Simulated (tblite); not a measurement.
# Run report: C$_{2}$F$_{3}$, frequency calculation

The run: frequency calculation of C$_{2}$F$_{3}$, multiplicity 2. Method and program: GFN2-xTB harmonic vibrations, gas phase (tblite 0.8.0).

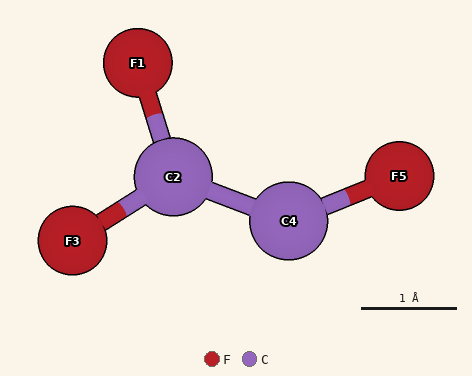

Fig. 1: The structure (ball-and-stick view, seen at a tilt; atoms are numbered from 1 in the order of the input). Bond lengths as drawn: C–C 1.30 Å and C–F 1.30 to 1.34 Å.

The input:
```
{"job": {"kind": "ir", "xc": "GFN2-xTB", "basis": "xTB"}, "charge": 0, "multiplicity": 2}
F      0.086655     2.492324    -1.024559
C     -0.287650     1.285247    -0.567995
F     -1.600351     1.165866    -0.637377
C      0.499155     0.350816    -0.118444
F      1.789396     0.251619     0.034212
```

The first line tells a small driver script what to run in tblite; the rest is the geometry in Å.

Launched with:
```bash
OMP_NUM_THREADS=1 python <driver script> task.json out
```

What the program printed:
```
mode    cm-1     km/mol
  1     174.1      4.63
  2     205.6      0.76
  3     392.8     35.40
  4     430.5      7.16
  5     538.0      3.41
  6     861.7     35.52
  7    1091.7    203.96
  8    1221.8    408.19
  9    1850.9     11.30
ZPE 40.477  H(298)-E 55.785  G(298)-E -35.410 kJ/mol  S 305.87 J/(mol K)
```

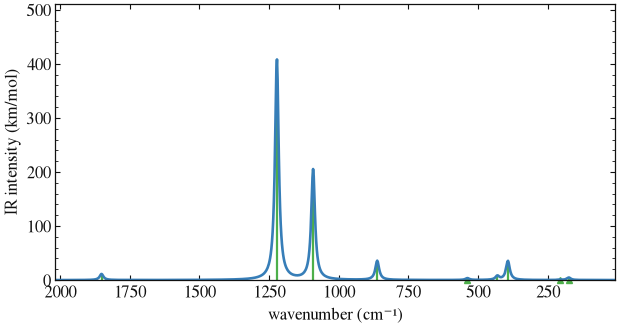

Fig. 2: Harmonic infrared spectrum, unscaled: sticks (degenerate modes added up, dark ones marked on the axis) with a Lorentzian envelope of 16 cm⁻¹ full width, scaled to the tallest stick. 9 modes from 174 to 1851 cm⁻¹, none imaginary. The strongest line is at 1222 cm⁻¹ (408 km/mol). All modes, in cm⁻¹ (km/mol): 174 (4.6), 206 (0.8), 393 (35), 430 (7.2), 538 (3.4), 862 (36), 1092 (204), 1222 (408), 1851 (11.3).

Key numbers:

```json
{"quantity": "outcome", "value": "converged"}
{"quantity": "total energy", "value": "−498.8191 eV"}
{"quantity": "zero-point energy", "value": "9.6740 kcal/mol"}
{"quantity": "hardware", "value": "1 CPU thread, shared host"}
{"quantity": "peak memory", "value": "0.43 GiB"}
```

Run time: the GFN2-xTB harmonic vibrations run behind this (5 atoms in its input) needed 0.09 s (wall time) on one thread of Arm Neoverse V1. The machine was shared with other jobs, which can slow a run.
